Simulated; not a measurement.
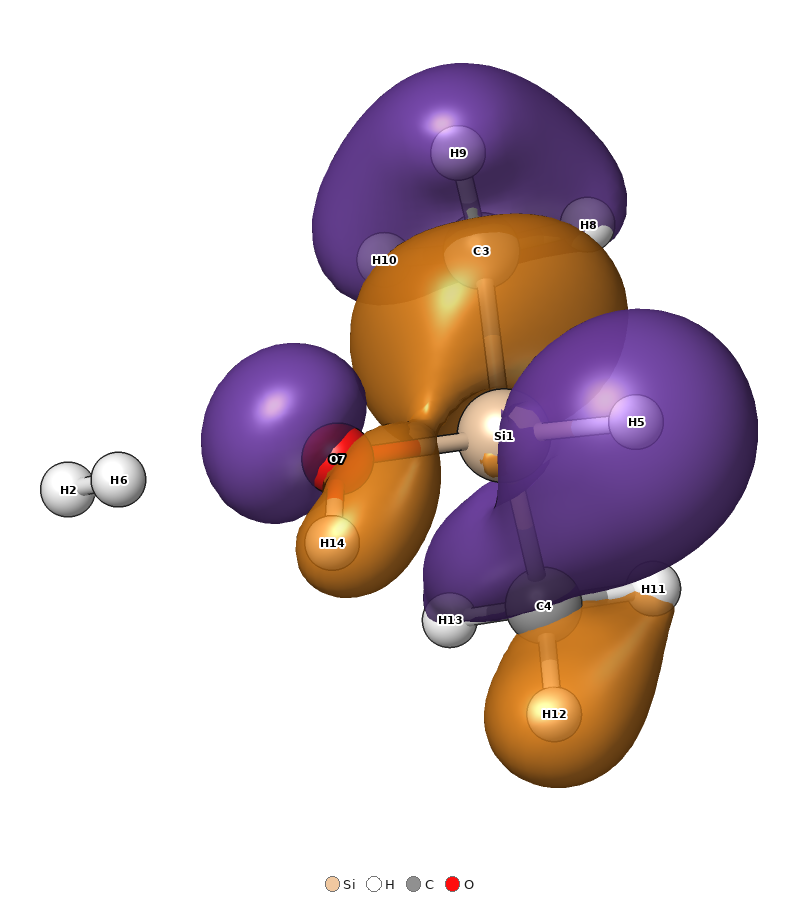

C2H8OSi···H2. The HOMO−1 at ±0.08 Å⁻³ᐟ² (orange and purple are the two phases), seen across its widest extent.

The product side of a reaction path; geometry: PBE0-D4/def2-TZVP; a saddle point, not a minimum.

All numbers below come from RKS PBE0-D4/def2-TZVPP.

```xyz
14

Si   -0.5438    0.4795    0.4751
H     3.0968   -0.9589   -0.6807
C    -0.7115   -1.3257    0.8792
C    -0.6751    0.7947   -1.3591
H    -1.6106    1.2677    1.1647
H     2.6970   -0.5256   -0.2204
O     0.9401    0.9331    1.0583
H    -1.6791   -1.7105    0.5468
H    -0.6307   -1.4919    1.9556
H     0.0730   -1.9055    0.3862
H    -1.6550    0.4860   -1.7344
H    -0.5525    1.8558   -1.5927
H     0.0898    0.2372   -1.9061
H     1.1616    1.8641    1.0277
```

Q: Where does this orbital lie, and at what energy?

A: Its weight (Hirshfeld) is mainly on C3 (about 30 %), Si1 (about 25 %), H5 (about 15 %), O7 (about 10 %) and C4 (about 5 %). Its energy is −8.62 eV.

Timing: a run of the PBE0-D4/def2-TZVPP calculation behind this (14 atoms in its input) took 3.8 s on 8 threads of Intel Xeon at 2.5 GHz. Launch command: `dft run in.yaml --threads 8 --pin off --events-out ev --progress --plain --max-ram 19148MiB`. The host was shared, so the time is rough. The program was a development build.
